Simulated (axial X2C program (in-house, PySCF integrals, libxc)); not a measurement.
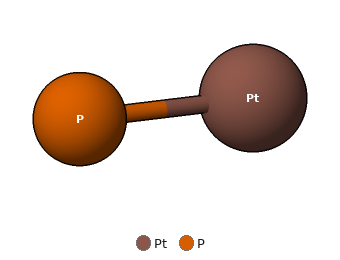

Figure 1. The molecule at the reference distance of 2.027 Å.

**Run report: PtP²⁺, relativistic diatomic calculation**

PtP²⁺, single determinant with M_S = 1/2 and |Λ| = 1 (not the lowest found). Level asked for: PBE0, spin-free X2C-1e, Pt dyall-v3z, P dyall-v3z (cores contracted) (axial X2C program (in-house, PySCF integrals, libxc)).

**Outcome**

| quantity | value |
| --- | --- |
| outcome | not converged in a step after the SCF shown |
| largest ⟨S²⟩ along the curve | 0.78 |
| hardware | 1 thread of Arm Neoverse N1, 98 GiB of memory available, shared host |
| wall time | 14 s |
| peak memory | 0.42 GiB |

**What went wrong**

The SCF whose log is shown converged, but a later step did not. The run therefore gave no full result.

**Input file**
```
{"zs": [78, 15], "q": 2, "bas": ["dyall-v3z", "dyall-v3z"], "levels": ["PBE0", "HF", "B3LYP", "r2SCAN"], "cc": false, "r0": 2.14, "npts": 10, "nst": 2, "ntry": 6}
```

The line is the task of a batch: nuclear charges, charge, bases, the levels to run, a first guess of the distance and further settings. This report covers PBE0 without spin-orbit coupling. The log is that of the reference distance 2.027 Å, started from orbitals converged before.

The run was one of a batch that the task file lists, launched with:
```bash
python <driver script> task.json out
```

**The program's output**
```
spin-free X2C-1e  PBE0
basis functions 206  fitting functions 1151  grid points 5078
iter        total energy     max residual
   1     -18756.979835802     3.11e-05
   2     -18756.979835813     2.54e-05
   3     -18756.979835818     8.49e-06
converged
one-electron -26281.32224269  Coulomb 7602.75800026  exact exchange -94.47849177  xc functional -289.38226035  nuclear repulsion 305.44515875
```

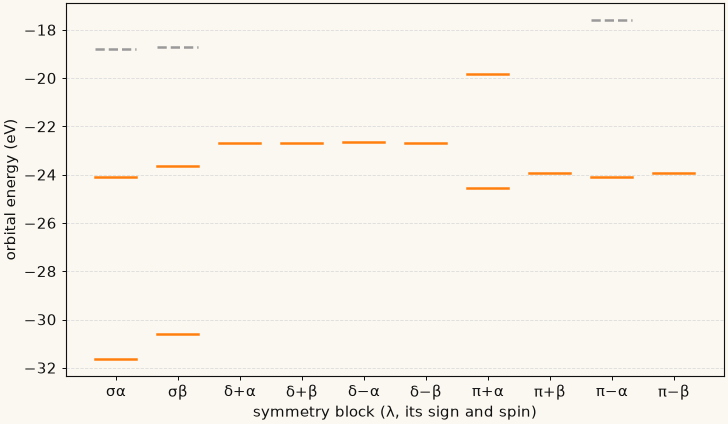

Figure 2. Orbital energies near the frontier at 2.03 Å, filled (solid) and empty (dashed); a label such as π−α means λ = −1 and α spin. The highest filled orbital (π+α; 63 % P p, 22 % Pt d) lies at −19.85 eV, the lowest empty one (σα; 37 % Pt s, 32 % P p) at −18.78 eV.
